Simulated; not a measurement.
# How the atoms of MoTe₂ vibrate

A single layer of MoTe₂ with a hexagonal cell, 3.6 Å from its lowest to its highest nuclei, a = 3.491 Å in the plane. The arrows show how the atoms move in three of the vibrations at the zone centre; half a period later all arrows turn round. Modes computed with PBEsol by linear response.

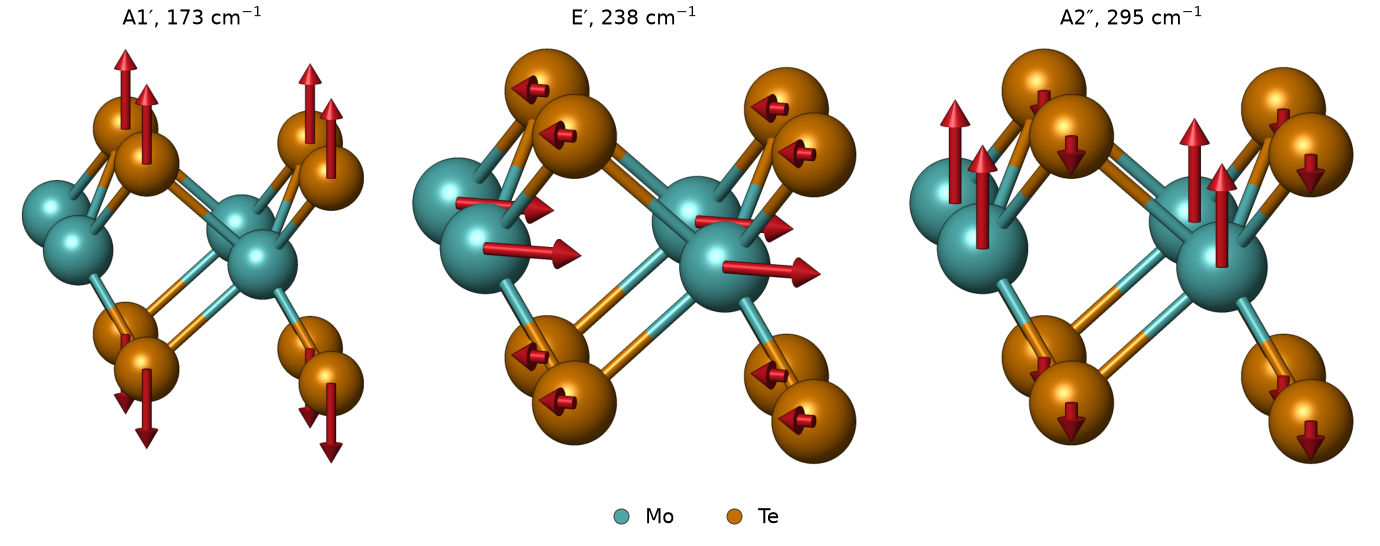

The A1′ mode at 173 cm⁻¹: the Mo atom stays at rest and the Te atoms move. The E′ mode at 238 cm⁻¹ is twofold, so the motion can also point elsewhere; in it Mo has 73 % of the kinetic energy. The A2″ mode at 295 cm⁻¹: Mo has 73 % of the kinetic energy.

The run (DFPT phonons, PBEsol, Te2Mo, 3 atoms, k-mesh 9×9×1, cutoff 420 eV) took 52 s on 4 threads of Arm Neoverse V1, shared host.
